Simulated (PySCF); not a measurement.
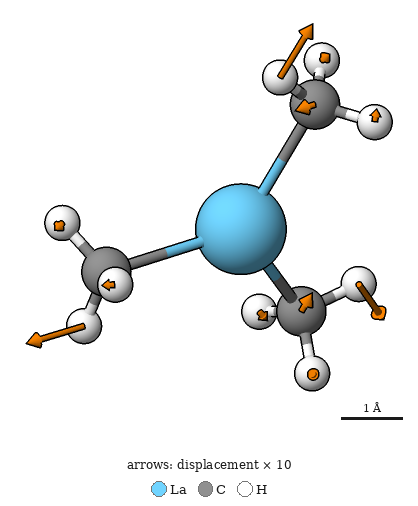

This is a relaxation of C3H9La. The starting structure is drawn; orange arrows show the displacements, magnified 10 times. The two geometries are superimposed by the best rigid fit.

A ball-and-stick model, seen from a free direction.

Method: RKS r2SCAN, La def2-SVP with ECP46, C def2-SVP, H def2-SVP; non-relativistic Hamiltonian with scalar-relativistic core potentials; density fitting in PySCF 2.14.0. (symmetry kept (C3h))

Question: What happened in the run?

Answer: The largest moves after the best rigid fit, 0.11 Å, are those of H atoms. Largest moves by element: H 0.11 Å, C 0.04 Å. La stays in place. Among the contacts that change: C–H 1.090 → 1.112 Å, C–La 2.546 → 2.526 Å. Among the angles between lasting bonds that change: La–C–H 109.5° → 117.3°, H–C–H 109.5° → 104.6°, H–C–H 109.5° → 106.1°. Over 11 geometry steps the energy falls by 12.6 kJ/mol. Largest force component: 1.3 eV/Å at the start, 0.0042 eV/Å at the end.

The PySCF run behind this (13 atoms in its input) needed 98 s of wall time on 2 threads of AMD EPYC 7R43 (Zen 3). The host was shared with other jobs.
